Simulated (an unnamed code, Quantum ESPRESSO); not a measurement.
# Quantum ESPRESSO and the unnamed code on the carriers of K3SeF (invented, antiperovskite type)

Aim: do two plane-wave programs agree on the gap, masses and deformation potentials of K3SeF (invented, antiperovskite type)?

Program: Quantum ESPRESSO 7.5 and the unnamed code. Level of theory: DFT PBE, scalar-relativistic, plane waves, GBRV ultrasoft pseudopotentials, in the first sound run; inputs show where later runs differ. Results are calculated unless marked as measured.

### Step 1. Starting point

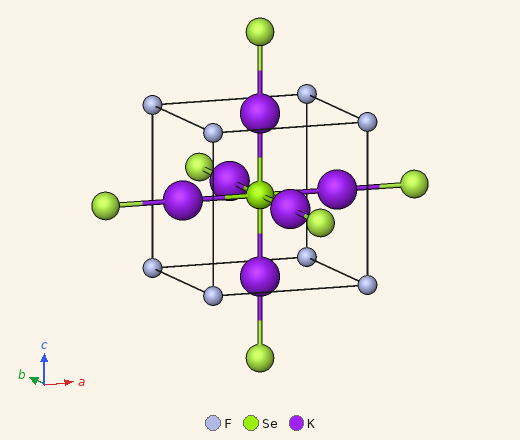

Start, viewed slightly off an axis; fluorine light blue, selenium green, potassium purple. Some periodic images of atoms are drawn too.

### Step 2. Ground state, Quantum ESPRESSO

The self-consistent density of the unstrained cell, on which its band runs build.

The input, scf.in:

```
&CONTROL
  calculation = 'scf'
  prefix      = 'x'
  outdir      = './tmp'
  pseudo_dir  = './pseudo'
  tprnfor     = .true.
  tstress     = .true.
/
&SYSTEM
  ibrav       = 0
  nat         = 5
  ntyp        = 3
  ecutwfc     = 45.0
  ecutrho     = 270.0
  occupations = 'fixed'
  nbnd        = 22
/
&ELECTRONS
  conv_thr         = 1.0d-12
  mixing_beta      = 0.7
  electron_maxstep = 100
/
ATOMIC_SPECIES
 F      18.9984  F.upf
 Se     78.9710  Se.upf
 K      39.0983  K.upf
CELL_PARAMETERS angstrom
     6.172543068    0.000000000    0.000000000
     0.000000000    6.172543068    0.000000000
     0.000000000    0.000000000    6.172543068
ATOMIC_POSITIONS crystal
 F      0.000000000   0.000000000   0.000000000
 Se     0.500000000   0.500000000   0.500000000
 K      0.500000000   0.500000000   0.000000000
 K      0.500000000   0.000000000   0.500000000
 K      0.000000000   0.500000000   0.500000000
K_POINTS automatic
 4 4 4 0 0 0
```

Launch:

```console
$ OMP_NUM_THREADS=1 mpirun -n 4 pw.x -nk 4 -in scf.in > scf.out
```

The log of the run:

```text
Program PWSCF v.7.5

     This program is part of the open-source Quantum ESPRESSO suite
     for quantum simulation of materials; please cite
         "P. Giannozzi et al., J. Phys.:Condens. Matter 21 395502 (2009);
         "P. Giannozzi et al., J. Phys.:Condens. Matter 29 465901 (2017);
         "P. Giannozzi et al., J. Chem. Phys. 152 154105 (2020);
     in publications or presentations arising from this work. More details at

     Message from routine setup:
     using ibrav=0 with symmetry is DISCOURAGED, use correct ibrav instead

     G-vector sticks info
     --------------------
     sticks:   dense  smooth     PW     G-vecs:    dense   smooth      PW
     Sum        2933    1941    553               119009    64589    9843

     Using Slab Decomposition

     bravais-lattice index     =            0
     lattice parameter (alat)  =      11.6644  a.u.
     unit-cell volume          =    1587.0441 (a.u.)^3
     number of atoms/cell      =            5
     number of atomic types    =            3
     number of electrons       =        40.00
     number of Kohn-Sham states=           22
     kinetic-energy cutoff     =      45.0000  Ry
     charge density cutoff     =     270.0000  Ry
     scf convergence threshold =      1.0E-12
     mixing beta               =       0.7000
     number of iterations used =            8  plain     mixing
     Exchange-correlation=  SLA  PW   PBX  PBC
                           (   1   4   3   4   0   0   0)

     celldm(1)=  11.664416  celldm(2)=   0.000000  celldm(3)=   0.000000
     celldm(4)=   0.000000  celldm(5)=   0.000000  celldm(6)=   0.000000

     crystal axes: (cart. coord. in units of alat)
               a(1) = (   1.000000   0.000000   0.000000 )
               a(2) = (   0.000000   1.000000   0.000000 )
               a(3) = (   0.000000   0.000000   1.000000 )

     reciprocal axes: (cart. coord. in units 2 pi/alat)
               b(1) = (  1.000000  0.000000  0.000000 )
               b(2) = (  0.000000  1.000000  0.000000 )
               b(3) = (  0.000000  0.000000  1.000000 )

     PseudoPot. # 1 for F  read from file:
     ./pseudo/F.upf
     Pseudo is Ultrasoft, Zval =  7.0
     Using radial grid of  799 points,  4 beta functions with:
                l(1) =   0
                l(2) =   0
                l(3) =   1
                l(4) =   1
     Q(r) pseudized with  8 coefficients,  rinner =    0.950   0.950   0.950

     PseudoPot. # 2 for Se read from file:
     ./pseudo/Se.upf
     Pseudo is Ultrasoft + core correction, Zval =  6.0
     Using radial grid of  877 points,  6 beta functions with:
                l(1) =   0
                l(2) =   0
                l(3) =   1
                l(4) =   1
                l(5) =   2
                l(6) =   2
     Q(r) pseudized with  8 coefficients,  rinner =    1.300   1.300   1.300
                                                       1.300   1.300

     PseudoPot. # 3 for K  read from file:
     ./pseudo/K.upf
     Pseudo is Ultrasoft + core correction, Zval =  9.0
     Using radial grid of  841 points,  6 beta functions with:
                l(1) =   0
                l(2) =   0
                l(3) =   1
                l(4) =   1
                l(5) =   2
                l(6) =   2
     Q(r) pseudized with  6 coefficients,  rinner =    1.500   1.500   1.500
                                                       1.500   1.500

     atomic species   valence    mass     pseudopotential
     F                 7.00    18.99840     F ( 1.00)
     Se                6.00    78.97100     Se( 1.00)
     K                 9.00    39.09830     K ( 1.00)

     48 Sym. Ops., with inversion, found

   Cartesian axes

     site n.     atom                  positions (alat units)
         1        F      tau(   1) = (   0.0000000   0.0000000   0.0000000  )
         2        Se     tau(   2) = (   0.5000000   0.5000000   0.5000000  )
         3        K      tau(   3) = (   0.5000000   0.5000000   0.0000000  )
         4        K      tau(   4) = (   0.5000000   0.0000000   0.5000000  )
         5        K      tau(   5) = (   0.0000000   0.5000000   0.5000000  )

     number of k points=    10
                       cart. coord. in units 2pi/alat
        k(    1) = (   0.0000000   0.0000000   0.0000000), wk =   0.0312500
        k(    2) = (   0.0000000   0.0000000   0.2500000), wk =   0.1875000
        k(    3) = (   0.0000000   0.0000000  -0.5000000), wk =   0.0937500
        k(    4) = (   0.0000000   0.2500000   0.2500000), wk =   0.3750000
        k(    5) = (   0.0000000   0.2500000  -0.5000000), wk =   0.3750000
        k(    6) = (   0.0000000  -0.5000000  -0.5000000), wk =   0.0937500
        k(    7) = (   0.2500000   0.2500000   0.2500000), wk =   0.2500000
        k(    8) = (   0.2500000   0.2500000  -0.5000000), wk =   0.3750000
        k(    9) = (   0.2500000  -0.5000000  -0.5000000), wk =   0.1875000
        k(   10) = (  -0.5000000  -0.5000000  -0.5000000), wk =   0.0312500

     Dense  grid:   119009 G-vectors     FFT dimensions: (  64,  64,  64)

     Smooth grid:    64589 G-vectors     FFT dimensions: (  50,  50,  50)

     Initial potential from superposition of free atoms

     starting charge      38.4897, renormalised to      40.0000
     Starting wfcs are   32 randomized atomic wfcs

     per-process dynamical memory:    86.0 Mb

     Self-consistent Calculation

     iteration #  1     ecut=    45.00 Ry     beta= 0.70
     Davidson diagonalization with overlap
     ethr =  1.00E-02,  avg # of iterations =  2.2

     total energy              =    -263.17001209 Ry
     estimated scf accuracy    <       0.71053019 Ry

     iteration #  2     ecut=    45.00 Ry     beta= 0.70
     Davidson diagonalization with overlap
     ethr =  1.78E-03,  avg # of iterations =  4.6

     total energy              =    -263.38543882 Ry
     estimated scf accuracy    <       0.47562282 Ry

     iteration #  3     ecut=    45.00 Ry     beta= 0.70
     Davidson diagonalization with overlap
     ethr =  1.19E-03,  avg # of iterations =  2.4

     total energy              =    -263.47759445 Ry
     estimated scf accuracy    <       0.03803788 Ry

     iteration #  4     ecut=    45.00 Ry     beta= 0.70
     Davidson diagonalization with overlap
     ethr =  9.51E-05,  avg # of iterations =  6.4

     total energy              =    -263.50443830 Ry
     estimated scf accuracy    <       0.02090972 Ry

     iteration #  5     ecut=    45.00 Ry     beta= 0.70
     Davidson diagonalization with overlap
     ethr =  5.23E-05,  avg # of iterations =  2.0

     total energy              =    -263.50649598 Ry
[...]
Davidson diagonalization with overlap
     ethr =  1.11E-07,  avg # of iterations =  5.2

     total energy              =    -263.50828935 Ry
     estimated scf accuracy    <       0.00003227 Ry

     iteration # 10     ecut=    45.00 Ry     beta= 0.70
     Davidson diagonalization with overlap
     ethr =  8.07E-08,  avg # of iterations =  2.6

     total energy              =    -263.50829738 Ry
     estimated scf accuracy    <       0.00000039 Ry

     iteration # 11     ecut=    45.00 Ry     beta= 0.70
     Davidson diagonalization with overlap
     c_bands:  5 eigenvalues not converged
     c_bands:  1 eigenvalues not converged
     ethr =  9.83E-10,  avg # of iterations = 20.2

     total energy              =    -263.50830208 Ry
     estimated scf accuracy    <       0.00000148 Ry

     iteration # 12     ecut=    45.00 Ry     beta= 0.70
     Davidson diagonalization with overlap
     ethr =  9.83E-10,  avg # of iterations =  2.0

     total energy              =    -263.50830166 Ry
     estimated scf accuracy    <       0.00000092 Ry

     iteration # 13     ecut=    45.00 Ry     beta= 0.70
     Davidson diagonalization with overlap
     ethr =  9.83E-10,  avg # of iterations =  4.3

     total energy              =    -263.50830186 Ry
     estimated scf accuracy    <          2.6E-09 Ry

     iteration # 14     ecut=    45.00 Ry     beta= 0.70
     Davidson diagonalization with overlap
     c_bands:  5 eigenvalues not converged
     ethr =  6.43E-12,  avg # of iterations = 20.7

     total energy              =    -263.50830187 Ry
     estimated scf accuracy    <          2.3E-10 Ry

     iteration # 15     ecut=    45.00 Ry     beta= 0.70
     Davidson diagonalization with overlap
     ethr =  5.80E-13,  avg # of iterations = 10.8

     total energy              =    -263.50830187 Ry
     estimated scf accuracy    <          4.1E-10 Ry

     iteration # 16     ecut=    45.00 Ry     beta= 0.70
     Davidson diagonalization with overlap
     ethr =  5.80E-13,  avg # of iterations =  2.0

     total energy              =    -263.50830187 Ry
     estimated scf accuracy    <          2.1E-10 Ry

     iteration # 17     ecut=    45.00 Ry     beta= 0.70
     Davidson diagonalization with overlap
     ethr =  5.36E-13,  avg # of iterations =  2.0

     total energy              =    -263.50830187 Ry
     estimated scf accuracy    <          6.7E-11 Ry

     iteration # 18     ecut=    45.00 Ry     beta= 0.70
     Davidson diagonalization with overlap
     ethr =  1.66E-13,  avg # of iterations =  4.8

     total energy              =    -263.50830187 Ry
     estimated scf accuracy    <          3.3E-12 Ry

     iteration # 19     ecut=    45.00 Ry     beta= 0.70
     Davidson diagonalization with overlap
     ethr =  1.00E-13,  avg # of iterations =  2.7

     total energy              =    -263.50830187 Ry
     estimated scf accuracy    <          6.1E-12 Ry

     iteration # 20     ecut=    45.00 Ry     beta= 0.70
     Davidson diagonalization with overlap
     ethr =  1.00E-13,  avg # of iterations =  1.0

     total energy              =    -263.50830187 Ry
     estimated scf accuracy    <          1.9E-12 Ry

     iteration # 21     ecut=    45.00 Ry     beta= 0.70
     Davidson diagonalization with overlap
     ethr =  1.00E-13,  avg # of iterations =  1.0

     total energy              =    -263.50830187 Ry
     estimated scf accuracy    <          3.6E-12 Ry

     iteration # 22     ecut=    45.00 Ry     beta= 0.70
     Davidson diagonalization with overlap
     ethr =  1.00E-13,  avg # of iterations =  1.0

     total energy              =    -263.50830187 Ry
     estimated scf accuracy    <          1.3E-12 Ry

     iteration # 23     ecut=    45.00 Ry     beta= 0.70
     Davidson diagonalization with overlap
     ethr =  1.00E-13,  avg # of iterations =  1.0

     End of self-consistent calculation

          k = 0.0000 0.0000 0.0000 (  8217 PWs)   bands (ev):

   -29.5131 -29.5011 -29.5011 -18.4084 -13.0837 -13.0837 -13.0837 -13.0504
   -13.0504 -13.0504 -12.9047 -12.9047 -12.9047  -9.9263  -0.1125  -0.1125
    -0.1125   0.3151   0.3151   0.3151   2.2173   4.7729

          k = 0.0000 0.0000 0.2500 (  8121 PWs)   bands (ev):

   -29.5115 -29.5026 -29.5011 -18.4084 -13.0782 -13.0772 -13.0772 -13.0527
   -13.0527 -13.0509 -12.9452 -12.9084 -12.9084  -9.8414  -0.1596  -0.1053
    -0.1053  -0.0464   0.2781   0.2781   2.6332   4.5315

          k = 0.0000 0.0000-0.5000 (  8008 PWs)   bands (ev):

   -29.5091 -29.5050 -29.5011 -18.4084 -13.0677 -13.0676 -13.0676 -13.0578
   -13.0578 -13.0511 -12.9894 -12.9124 -12.9124  -9.7566  -0.3955  -0.1542
    -0.0967  -0.0967   0.2405   0.2405   3.4145   3.7074

          k = 0.0000 0.2500 0.2500 (  8118 PWs)   bands (ev):

   -29.5102 -29.5031 -29.5020 -18.4084 -13.0899 -13.0714 -13.0659 -13.0625
   -13.0541 -13.0384 -13.0042 -12.9127 -12.8837  -9.7599  -0.2208  -0.1635
    -0.1013  -0.0687   0.0259   0.2464   2.9978   4.7216

          k = 0.0000 0.2500-0.5000 (  8098 PWs)   bands (ev):

   -29.5079 -29.5050 -29.5023 -18.4084 -13.0869 -13.0777 -13.0630 -13.0595
   -13.0579 -13.0453 -13.0307 -12.9172 -12.8755  -9.6780  -0.4406  -0.2425
    -0.0967  -0.0777  -0.0086   0.2146   3.7924   3.8666

          k = 0.0000-0.5000-0.5000 (  8068 PWs)   bands (ev):

   -29.5051 -29.5050 -29.5050 -18.4084 -13.1095 -13.0976 -13.0595 -13.0595
   -13.0578 -13.0578 -13.0199 -12.9223 -12.8572  -9.5988  -0.4794  -0.4794
    -0.0966  -0.0652  -0.0652   0.1892   4.1770   4.5927

          k = 0.2500 0.2500 0.2500 (  8069 PWs)   bands (ev):

   -29.5090 -29.5031 -29.5031 -18.4084 -13.1064 -13.0777 -13.0777 -13.0557
   -13.0437 -13.0437 -13.0351 -12.8855 -12.8855  -9.6811  -0.2158  -0.1947
    -0.1947  -0.0352  -0.0228  -0.0228   3.3282   4.8536

          k = 0.2500 0.2500-0.5000 (  8068 PWs)   bands (ev):

   -29.5070 -29.5050 -29.5031 -18.4084 -13.1282 -13.0883 -13.0842 -13.0752
   -13.0415 -13.0331 -13.0292 -12.8875 -12.8718  -9.6019  -0.4543  -0.2492
    -0.1300  -0.1097  -0.0796  -0.0198   4.0373   4.1375

          k = 0.2500-0.5000-0.5000 (  8096 PWs)   bands (ev):

   -29.5050 -29.5050 -29.5050 -18.4083 -13.1719 -13.0977 -13.0863 -13.0863
   -13.0312 -13.0312 -13.0199 -12.8829 -12.8572  -9.5250  -0.4689  -0.4689
    -0.1554  -0.1095  -0.0935  -0.0935   4.3829   4.7078

          k =-0.5000-0.5000-0.5000 (  8144 PWs)   bands (ev):

   -29.5050 -29.5050 -29.5050 -18.4083 -13.2201 -13.0977 -13.0977 -13.0977
   -13.0200 -13.0200 -13.0200 -12.8572 -12.8572  -9.4503  -0.4578  -0.4578
    -0.4578  -0.1221  -0.1221  -0.1221   4.9020   4.9020

     highest occupied, lowest unoccupied level (ev):     0.3151    2.2173

!    total energy              =    -263.50830187 Ry
     estimated scf accuracy    <          6.1E-13 Ry

     The total energy is the sum of the following terms:
     one-electron contribution =    -149.67328976 Ry
     hartree contribution      =      83.88579954 Ry
     xc contribution           =     -66.34887849 Ry
     ewald contribution        =    -131.37193316 Ry

     convergence has been achieved in  23 iterations

     Forces acting on atoms (cartesian axes, Ry/au):

     atom    1 type  1   force =     0.00000000    0.00000000    0.00000000
     atom    2 type  2   force =     0.00000000    0.00000000    0.00000000
     atom    3 type  3   force =     0.00000000    0.00000000    0.00000000
     atom    4 type  3   force =     0.00000000    0.00000000    0.00000000
     atom    5 type  3   force =     0.00000000    0.00000000    0.00000000

     Total force =     0.000000     Total SCF correction =     0.000000

     Computing stress (Cartesian axis) and pressure

          total   stress  (Ry/bohr**3)                   (kbar)     P=       -1.27
  -0.00000863   0.00000000   0.00000000           -1.27        0.00        0.00
   0.00000000  -0.00000863   0.00000000            0.00       -1.27        0.00
   0.00000000   0.00000000  -0.00000863            0.00        0.00       -1.27

     Writing all to output data dir ./tmp/x.save/ :
     XML data file, charge density, pseudopotentials, collected wavefunctions

   JOB DONE.
```

It took 30 s on 4 MPI ranks of AMD EPYC 9R14 (Zen 4), shared host; peak memory 0.24 GiB.

This step gave:

| Property | Result |
| --- | --- |
| free energy | -3585.2131 eV |
| energy per atom | -717.0426 eV |
| volume per atom | 47.04 Å³ |
| pressure | -0.127 GPa |
| gap on the ground-state mesh | 1.902 eV |

At this level the gap is 1.90 eV on the k-mesh of the self-consistent run, which can miss the band edges.

[end of part 1 of 5]

[Launcher and loader lines and one remark on files are left out of these logs.]

[Logs are printed without paths, hosts, clocks, repeated set-up lines and the standing remarks that a program may print on its own settings, such as how far it seeks lower states.]

[Hosts, paths, dates, database ids (printed as entryN), source tags and the programs' standing remarks are cut or masked in the printed files.]
